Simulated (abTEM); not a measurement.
# Atom columns of KBr along [001]: a STEM simulation

KBr, cubic, space group Pm3̄m (No. 221), with a = 4.042 Å. Multislice simulation (abTEM) with 100 keV electrons focused to a probe of 25 mrad half-angle, through 32 Å of crystal along [001], averaged over 2 snapshots of vibrating atoms. The potential is that of free atoms plus the change by bonding from a PBE density from GPAW (a 450 eV cutoff and 5 × 5 × 5 k-points). The annular bright-field detector collects from 12 to 25 mrad. Symbols in the lower left quarter mark the atom columns.

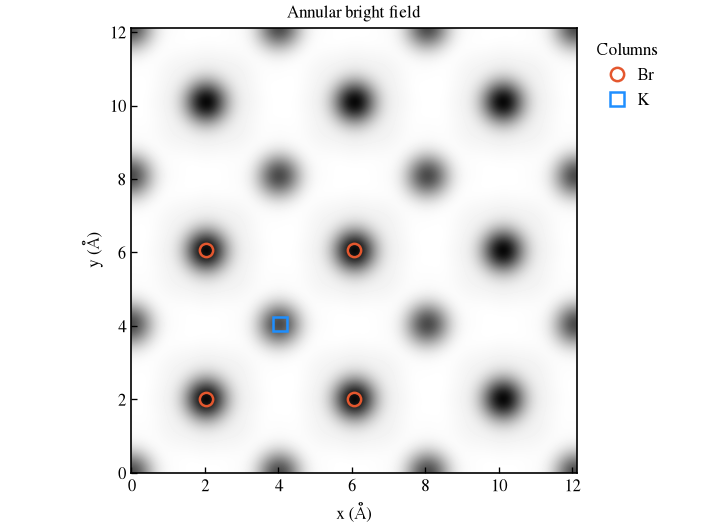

In the annular bright field atoms are dark: the Br column lies about 52 % under the open gap and K about 38 %.

This is not the usual form of KBr, which has the space group Fm3̄m.

The run (abTEM, STEM image, KBr) took 11 s on 1 thread of AMD EPYC 9B14 (Zen 4), shared host.
